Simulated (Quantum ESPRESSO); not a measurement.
# The band structure of puckered GeS, 1 layer

Puckered GeS, 1 layer; a = 4.515 Å and b = 3.640 Å in the plane. The bands below were computed with PBE in Quantum ESPRESSO. Dots are the computed points. Zero is the top of the valence band.

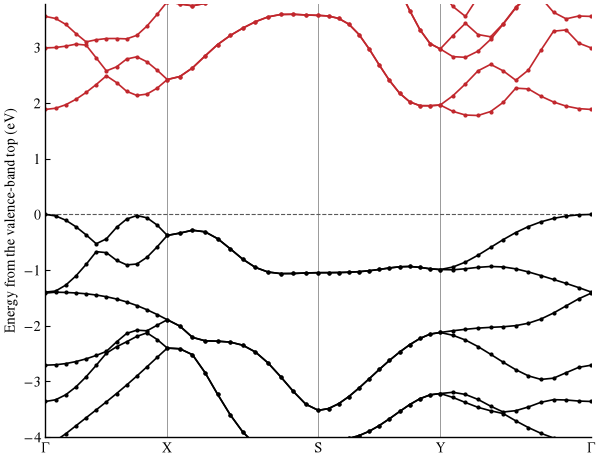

On the lines shown, the highest filled state is at Γ, the lowest empty one between Y and Γ (about 25 % of the way from Y). The gap between them is 1.78 eV and indirect; the smallest vertical gap is 1.89 eV, at Γ. PBE as a rule gives too small a gap, so the measured one is probably larger. The run leaves out spin–orbit coupling, which splits some of these bands by up to a few tenths of an eV.

| point | highest filled (eV) | lowest empty (eV) | difference (eV) |
| --- | --- | --- | --- |
| Γ | 0.00 | 1.89 | 1.89 |
| X | −0.38 | 2.42 | 2.80 |
| S | −1.05 | 3.58 | 4.62 |
| Y | −0.99 | 1.97 | 2.96 |

Measured cost of this study's runs, whether or not they are used above (Quantum ESPRESSO's pw.x, PBE, GeS, 4 atoms, cutoff 40 Ry), all on 4 MPI ranks of Arm Neoverse V1, shared host:

| run | k-mesh | wall time |
| --- | --- | --- |
| SCF | 8×8×1 | 36 s |
| bands at fixed density | – | 40 s |

Each time is that of one step. Some steps read the files of earlier runs, which need not all be listed here.

[This study's Quantum ESPRESSO runs used version 7.5.]
